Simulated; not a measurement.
# Single-point calculation of WS$_{2}$

WS$_{2}$ (slab, 6 atoms in the cell), computed with DFT PBE+D3(BJ), scalar-relativistic, plane waves, PAW, PAW set soft_1, no spin polarisation.

Figures and captions count atoms from 1; the log counts them from 0 in places.

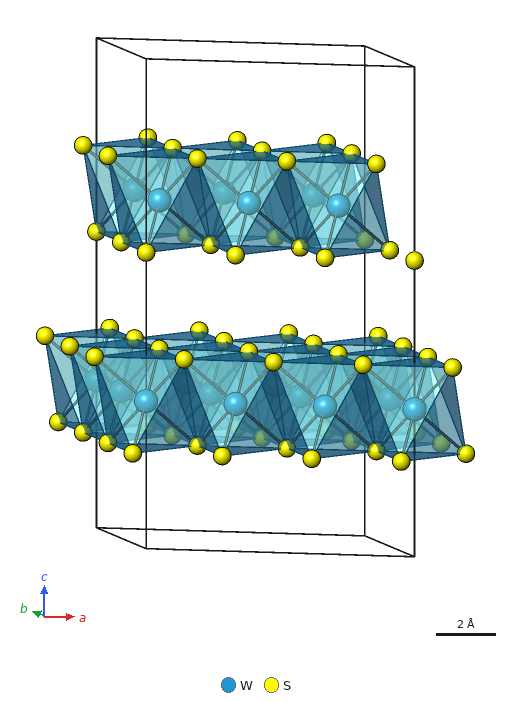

*The input geometry (polyhedral view of the 3 × 2 repeat of the cell, with the vacuum cut short, seen slightly off an axis; polyhedra are completed across the faces of the cell). An atom can appear more than once, as a periodic image.*

Input:
```yaml
crystal:
  lattice:
    - [3.1686762431, 0.0, 0.0]
    - [-1.5843381216, 2.7441541229, 0.0]
    - [0.0, 0.0, 23.8714677022]
  atoms:
    - { symbol: W, position: [0.0, 0.0, 0.2552363768] }
    - { symbol: S, position: [0.3333333333, 0.6666666667, 0.3219631883] }
    - { symbol: S, position: [0.6666666667, 0.3333333333, 0.1885095653] }
    - { symbol: W, position: [0.3333333333, 0.6666666667, 0.5369841912] }
    - { symbol: S, position: [0.6666666667, 1.3333333333, 0.6037110027] }
    - { symbol: S, position: [1.0, 1.0, 0.4702573797] }
basis:
  ecutwfc: 420
kpoints:
  mp_grid: { grid: [12, 12, 1] }
hamiltonian:
  xc: pbe
  pseudopotentials: { kind: paw, paw: { folder: soft_1 } }
  dispersion: d3bj
scf:
  occupations: { method: gaussian, width: 0.1 }
output:
  forces: true
  eigenvalues: true
  write_density: true
  write_potential: true
  elf: true
  volumetric_format: npy
efield:
  axis: 3
  dipole_correction: true
  ramp_width: 0.04
```

Machine: 4 threads of Arm Neoverse N1, 98 GiB of memory available, shared host.

Run as:
```bash
dft run input.yaml --threads 4 --pin off --max-ram 12288MiB --backend cpu --events-out ev --progress --plain --runs-dir out
```

The program's output:
```
Engine: dft, aarch64-unknown-linux-gnu
Pseudopotentials: kind: paw
Pseudopotential: W, paw, valence charge 14, recommended cutoff 420 eV (normal), [file]
Pseudopotential: S, paw, valence charge 6, recommended cutoff 420 eV (normal), [file]
Functional definition: PBE
  parameter kappa = 0.804
  parameter beta = 0.06672455060314922
  exchange = pbe_x(kappa = kappa, mu = beta*pi^2/3)
  correlation = pbe_c(beta = beta)
Crystal: 6 atoms, lattice volume = 207.570 Å³
Basis set: ecut = 420 eV, 4027 PW (Γ), exchange–correlation on 48×48×320 points (8 copies of the dense FFT grid, shifted against one another)
Bands: 32, of which v1, the nominal top of the filled ones, is band 26 counted from 1 (25 counted from 0)
Symmetry: 6 space group operations
k-points: 19 of 144 (time reversal used)
Non-local potential: W, projectors of the file, l = 0: 3, l = 1: 2, l = 2: 2, l = 3: 1
Non-local potential: S, projectors of the file, l = 0: 2, l = 1: 2, l = 2: 1
PAW form: soft (Blöchl's): semilocal exchange-correlation on the pseudo side does not see the compensation charge
PAW one-centre angular grid: W, 590 points (default); XC on 64 Gauss nodes
PAW one-centre angular grid: S, 110 points (default); XC on 64 Gauss nodes
Initial density: superposition of atomic densities (neutral atoms: chi_scale 0, normalization atom)
Initial wavefunctions: pseudopotential atomic-orbital guess
Functional: x = pbe(κ = 0.804, μ = 0.2195149727645171), c = pbe(β = 0.06672455060314922)
SCF iter   1: F=—  HF=-24386.189234 eV  |F-HF|=—  |Δ(HF+E_count)|=         —  Δρ=3.39e-2  dr2=2.88e0  ethr=3.10e-3  p=-0.000 e·Å  D=-1.64e-8 V/Å  ΔV_dip=0.00 eV  dr2_dipole=5.23e-9  V_vac-E_F(+/−)=5.86/5.86 eV  ⟨swp⟩=9.3  Hψ=3681  notcnv=0
efield: sawtooth ramp at fractional position 0.8761 (placed from the atoms, in the widest stretch of the axis that holds none; the zero of the levels goes with the place), width 0.0400; the density the first Hamiltonian is built on has a dipole p = -0.000 e·Å; the dipole correction subtracts the counter field D = -1.64e-8 V/Å, which shifts the + side's vacuum level by +0.00 eV against the − side's; the planar-averaged density in the ramp window peaks in size at 1.8e-7 e/Å³
preconditioner: auto → LDOS  [metal: Δε(μ)=0.020 eV  Ē_g=8.337 eV  σ=0.100 eV  W_gap=0.11  n_scr=16 (ndim 8)  ℏωp=15.5 eV  f_vac=0.442  D(μ)=4.22/eV (n_scr^D=14)  β→1.0]
SCF iter   2: F=—  HF=-24385.581740 eV  |F-HF|=—  |Δ(HF+E_count)|=   6.07e-1  Δρ=1.59e-2  dr2=1.08e0  ethr=3.10e-3  p=-0.000 e·Å  D=-3.05e-4 V/Å  ΔV_dip=0.01 eV  dr2_dipole=2.00e-4  V_vac-E_F(+/−)=4.46/4.45 eV  ⟨swp⟩=3.7  Hψ=1746  notcnv=0  defer=20
SCF iter   3: F=—  HF=-24385.367618 eV  |F-HF|=—  |Δ(HF+E_count)|=   2.14e-1  Δρ=4.71e-3  dr2=5.85e-2  ethr=2.08e-3  p=0.000 e·Å  D=1.88e-5 V/Å  ΔV_dip=-0.00 eV  dr2_dipole=2.51e-4  V_vac-E_F(+/−)=5.01/5.01 eV  ⟨swp⟩=2.9  Hψ=1131  notcnv=0  defer=20
SCF iter   4: F=—  HF=-24385.351237 eV  |F-HF|=—  |Δ(HF+E_count)|=   1.64e-2  Δρ=1.10e-3  dr2=3.44e-3  ethr=1.12e-4  p=-0.000 e·Å  D=-1.26e-4 V/Å  ΔV_dip=0.00 eV  dr2_dipole=6.96e-5  V_vac-E_F(+/−)=4.89/4.89 eV  ⟨swp⟩=2.9  Hψ=1209  notcnv=0  defer=20
SCF iter   5: F=—  HF=-24385.350815 eV  |F-HF|=—  |Δ(HF+E_count)|=   4.22e-4  Δρ=1.73e-4  dr2=4.86e-5  ethr=6.62e-6  p=0.000 e·Å  D=5.21e-5 V/Å  ΔV_dip=-0.00 eV  dr2_dipole=1.47e-6  V_vac-E_F(+/−)=4.88/4.88 eV  ⟨swp⟩=2.4  Hψ=1128  notcnv=0  defer=20
SCF iter   6: F=—  HF=-24385.350668 eV  |F-HF|=—  |Δ(HF+E_count)|=   1.47e-4  Δρ=3.01e-5  dr2=2.07e-6  ethr=9.34e-8  p=-0.000 e·Å  D=-1.92e-5 V/Å  ΔV_dip=0.00 eV  dr2_dipole=2.81e-7  V_vac-E_F(+/−)=4.88/4.88 eV  ⟨swp⟩=3.4  Hψ=1456  notcnv=0  defer=20
SCF iter   7: F=—  HF=-24385.350669 eV  |F-HF|=—  |Δ(HF+E_count)|=   6.62e-7  Δρ=9.09e-6  dr2=2.53e-7  ethr=3.98e-9  p=0.000 e·Å  D=5.17e-6 V/Å  ΔV_dip=-0.00 eV  dr2_dipole=1.75e-8  V_vac-E_F(+/−)=4.88/4.88 eV  ⟨swp⟩=2.1  Hψ=1044  notcnv=0  defer=20
SCF iter   8: F=-24385.350669 eV  HF=-24385.350669 eV  |F-HF|=8.85e-9  |Δ(HF+E_count)|=   1.01e-7  Δρ=3.02e-6  dr2=2.53e-8  ethr=1.92e-10  p=-0.000 e·Å  D=-1.86e-6 V/Å  ΔV_dip=0.00 eV  dr2_dipole=9.02e-10  V_vac-E_F(+/−)=4.88/4.88 eV  ⟨swp⟩=18.7  Hψ=5978  notcnv=0
SCF 1 converged in 8 iterations: F = -24385.350669 eV  dr2 = 2.53e-8
  greatest PAW one-centre occupation: 0.999 electrons in one spin orbital (limit 2), on the W atom at site 0 (counted from 0), in its partial waves of l = 0
```

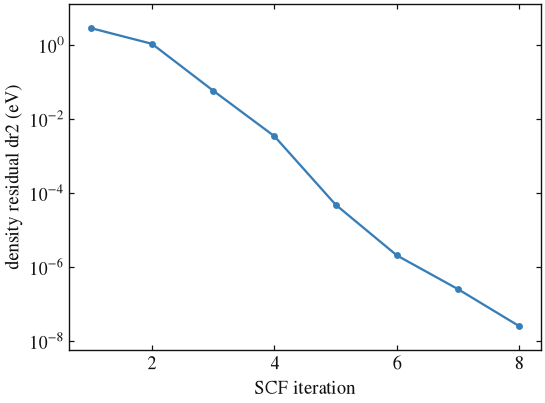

*Convergence of the self-consistent field: density residual dr2 against the SCF iteration.*

The residual falls at every step.

```
WARN: The input density's exchange-correlation potential varies sharply where the density is thin. Do not read a vacuum level from v_tot or v_xc, or from such a field of the output density. On a cell that repeats whose density bears no net charge and no dipole along the vacuum's axis use v_es (v_loc + v_h of the components); under efield.dipole_correction with no amplitude use v_es + v_field, which holds any external_charges[].barrier, or the levels of the report's work_function block, which leave it out; under a non-zero efield.amplitude the vacuum is tilted and has no level; on a cell that repeats and bears such a dipole with no correction it is tilted too, and efield.dipole_correction with no amplitude gives each side of its ramp a level where efield: is served; in a cell that repeats whose density bears a net charge (total_charge, or a fill off its count) it is curved and has none; of a slab under crystal.periodic whose density bears no net charge use v_es, which has a level on each side, short of where the two are joined; of another it falls or rises all the way out and has none; of a slab beside external_charges read slab_vacuum_level instead, which it has where they leave it neutral. The grid or the basis barely resolves most such structure, and the values can differ between equally converged runs; as a rule a tighter scf.convergence.dr2_threshold does not remove it. Where the density itself ripples (under the LDA too) a higher basis.ecutwfc lessens it. The files hold the spikes' plane waves up to the density's cutoff. Files: v_tot and the like, and their columns of v_z.tsv (output.write_potential); v_xc and the like, and their columns of v_comp_z.tsv (output.write_potential_components); where files of the output density stand in their place, no point of their own thin density is over the threshold below, and this is of outcome.potential() and, of a run that writes arrays (npy), the arrays of these names. Measured: with its Gaussian average of σ = 0.25 Å subtracted twice, the exchange-correlation potential is over 0.1 eV at 41 of the grid points where the equally averaged density (valence and model cores) is under 1e-3 e/Å³, and 0.173 eV at the most among them, at an averaged density of 3.1e-7 e/Å³. See output.write_potential in the manual, Limitations
SCF converged after 8 iterations
Free energy (F): -24385.350669 eV
Harris-Foulkes:  -24385.350669 eV  (|F-HF|=8.85e-9)
Internal energy: -24385.332810 eV  (E = F + TS)
E sigma→0 (E₀):  -24385.341740 eV
Entropy (-TS):   -0.017859 eV (-2.976 meV/atom)
Fermi energy:    3.738731 eV
Dipole field:    D = 0.000038 V/Å  (p = 0.000043 e·Å, saw-weighted, corrected)
Work function:   Φ+ = 4.8772 eV   Φ− = 4.8781 eV
Levels:          The Fermi level and band energies are counted from a zero that moves with the ramp; work functions are not
--- Per-component energies (eV) ---
  E_band       = -797.794066
  E_kinetic    = 1267.094655
  E_local      = -29862.011919  (includes V_loc(G=0)·N_el)
  E_nonlocal   = 87.875020
  E_hartree    = 14432.462744
  E_xc         = -890.592268
  E_vxc        = -793.116740  (∫ρ·V_xc dr)
  E_paw        = -19589.408097  (= ΣΔE_a)
  E_vpaw       = -362.563241  (= ΣTr[D̂ρ^β])
  E_aug_tail   = 0.000310  (compensation charges beyond the density's cutoff)
  E_efield     = 0.000000  (sawtooth field / dipole correction)
  E_vefield    = 0.000000  (∫n·V_field dr)
  E_ewald      = 10171.328432
  E_disp       = -2.081687  (pairwise vdW)
  E_smearing   = -0.017859  (= −TS)
  E_closure    = -0.000000  (closes the sum)
  Σ components = -24385.350669   (vs F -24385.350669, Δ=0.00e0)
--- Forces (eV/Å), atoms counted from 1 ---
  atom   1  W     -0.00000000     0.00000000     0.04774962
  atom   2  S      0.00000000     0.00000000     0.14015689
  atom   3  S      0.00000000     0.00000000    -0.02775557
  atom   4  W      0.00000000    -0.00000000    -0.04775967
  atom   5  S      0.00000000     0.00000000     0.02773352
  atom   6  S      0.00000000    -0.00000000    -0.14018182
  max |Σ_I F_I| component: 5.70e-5 eV/Å
--- Band table (eV; the first three rows and the last of 19) ---
  k-point 0: bands = ["-71.1702", "-71.1702", "-35.3345", "-35.3345", "-35.3042", "-35.3042", "-35.3042", "-35.3042", "-11.8390", "-11.7986", "-10.3702", "-10.2950", "-3.6104", "-3.3674", "-0.3450", "-0.3450", "-0.3424", "-0.3424", "0.0968", "0.7028", "2.5540", "2.9752", "2.9752", "2.9756", "2.9777", "2.9777", "3.2990", "3.2990", "3.3151", "3.3151", "7.1589", "7.1589"]
  k-point 1: bands = ["-71.1690", "-71.1690", "-35.3303", "-35.3303", "-35.3279", "-35.3279", "-35.3097", "-35.3097", "-11.7167", "-11.6763", "-10.3339", "-10.2615", "-3.4585", "-3.2158", "-0.9029", "-0.7765", "-0.2767", "-0.2732", "0.5510", "1.0046", "2.0007", "2.0136", "2.3913", "2.4013", "2.6328", "2.9131", "3.6893", "3.8132", "3.8683", "3.8825", "6.8063", "6.8384"]
  k-point 2: bands = ["-71.1658", "-71.1658", "-35.3923", "-35.3923", "-35.3248", "-35.3248", "-35.3185", "-35.3185", "-11.3674", "-11.3269", "-10.2305", "-10.1661", "-3.0345", "-2.7958", "-1.5515", "-1.4081", "-0.1401", "-0.1344", "0.4322", "0.5054", "1.0566", "1.3596", "1.8330", "1.8456", "2.4960", "2.6640", "3.9500", "4.1960", "4.4016", "4.4218", "6.3464", "6.5132"]
  k-point 18: bands = ["-71.1501", "-71.1501", "-35.5453", "-35.5453", "-35.5452", "-35.5452", "-35.2622", "-35.2622", "-9.3587", "-9.3587", "-9.3532", "-9.3532", "-2.4422", "-2.4422", "-2.3221", "-2.2835", "-2.2835", "-2.2528", "-0.5489", "-0.5489", "-0.4698", "-0.4691", "-0.3089", "-0.3089", "4.2748", "4.3610", "4.3611", "4.4445", "4.7545", "4.7545", "7.2625", "7.4208"]
```

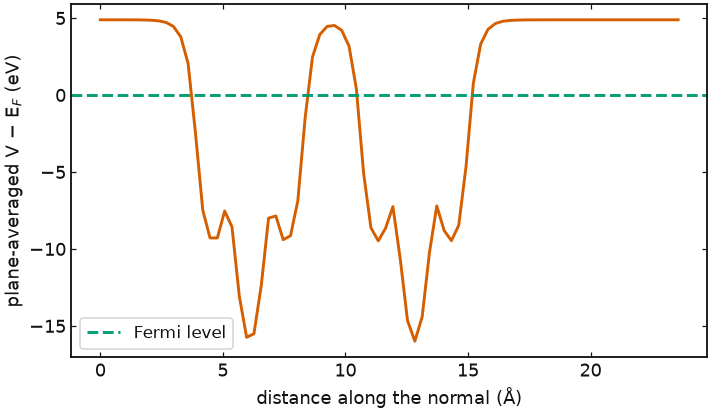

*Plane average of the electrostatic potential energy of an electron across the cell, from the Fermi level.*

The vacuum level lies 4.88 eV above the Fermi level.

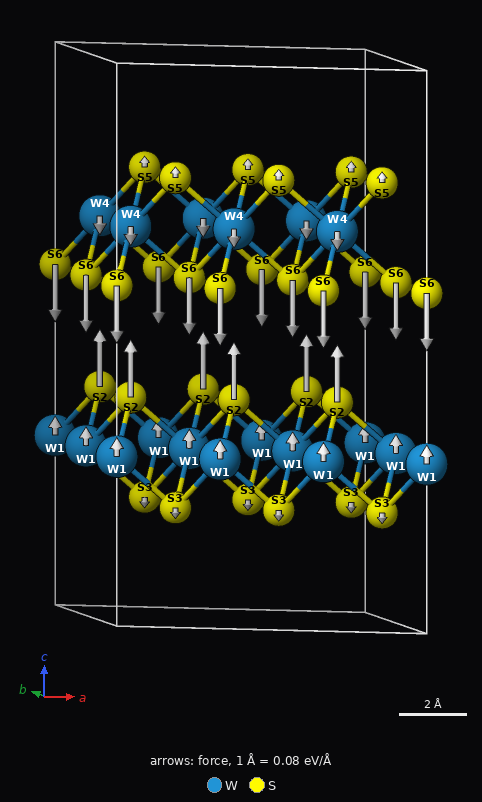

*Forces on the atoms as white arrows (ball-and-stick view of the 3 × 2 repeat of the cell, with the vacuum cut short, seen slightly off an axis; atoms are numbered from 1 in the order of the input).*

The largest act on S2, S6 (0.14 eV/Å); W1, W4 (0.05 eV/Å). The geometry is not a stationary point of this energy.

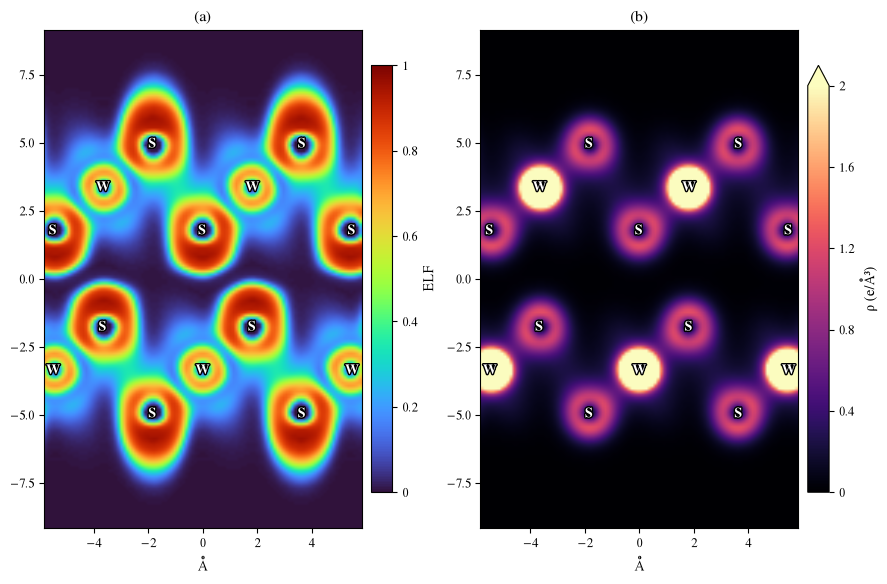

*(a) electron localisation function; (b) valence pseudo-density on the (110) plane of the calculation cell, a cut from vacuum to vacuum.*

The section cuts through W and S sites. W–S (2.43 Å): the density is about 0.58 e/Å³ at the midpoint; the ELF is about 0.40 at the midpoint. The density dies away to nearly zero in the vacuum. The strong features right at W lie inside the PAW spheres (semicore, d or f shells) and say nothing about bonding. In a PAW calculation such maps are meaningful between the atoms, not at the nuclei.

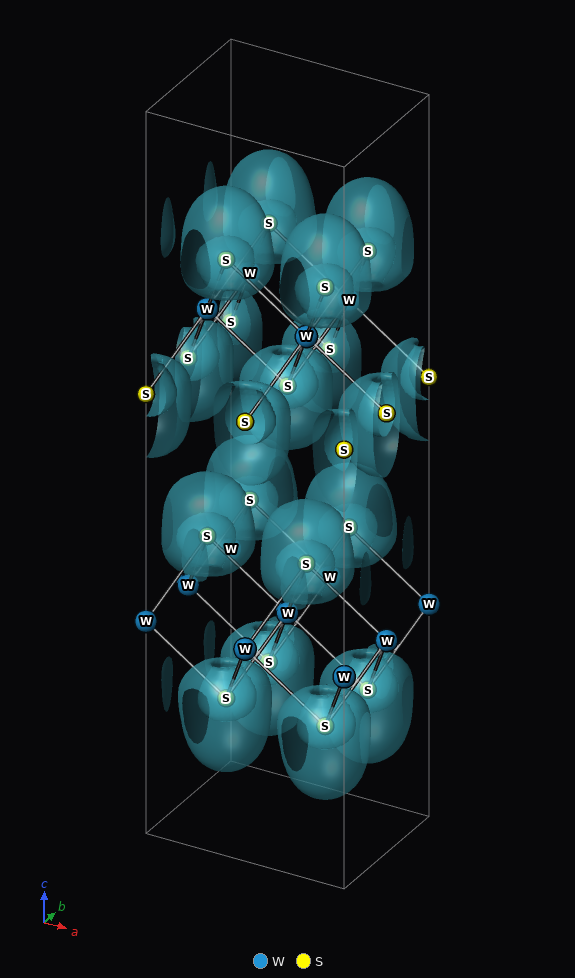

*Isosurface of the ELF at 0.75 (cyan), seen slightly off an axis. Core shells and regions of very low density are left out. Sticks mark near contacts.*

Along the contacts the grid gives the following. W–S (2.43 Å): the ELF is about 0.40 at the midpoint.

Key numbers:

- outcome: converged
- electrons treated: 52
- free energy: −24385.3507 eV
- work function, top face: 4.88 eV
- work function, bottom face: 4.88 eV
- Fermi energy: 3.739 eV
- gap on the k-point mesh: none (metallic)
- work function (upper face): 4.88 eV
- largest force (length of the vector): 0.140 eV/Å
- wall time: 7.2 s (CPU time 27 s)
- peak memory: 0.51 GiB

Warnings of the run: the exchange-correlation potential is rough where the density is thin. Spin–orbit coupling is left out, which matters for W.
